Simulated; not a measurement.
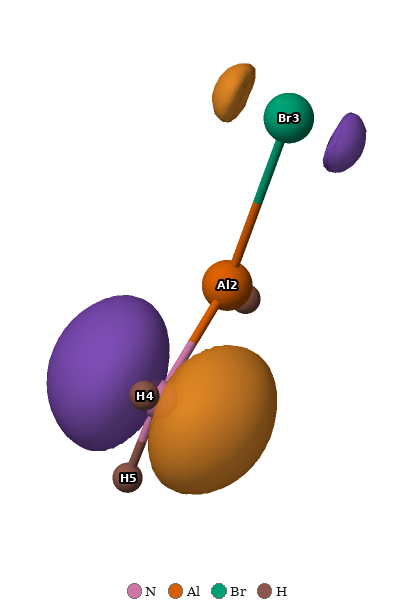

Figure 1: AlBrH$_{3}$N (SMILES [NH2][AlH][Br]). The HOMO at ±0.2 Å⁻³ᐟ² (orange and purple are the two phases), seen at an oblique angle.

These are results of an electronic-structure code, RKS PBE0/def2-SVP, not measurements.

```csv
atom,x (Å),y (Å),z (Å)
N,-0.5546,0.3287,-0.7902
Al,0.3822,-0.0662,0.6499
Br,0.4148,1.4512,2.3274
H,-1.0820,1.1838,-0.9289
H,-0.6416,-0.2732,-1.6020
H,1.1718,-1.4234,0.7753
```

Question: Describe this orbital and give its energy.

Answer: By Hirshfeld shares it lies mainly on N1 (about 65 %) and Br3 (about 10 %); it changes sign across the molecular plane (π type); π-antibonding (a node) across Al2–Br3. Its energy is −7.61 eV.

The PBE0/def2-SVP relaxation behind this (6 atoms in its input) needed 15 s on one thread of Intel Xeon 6975P-C (Granite Rapids). The host was shared, and the program was a development build.
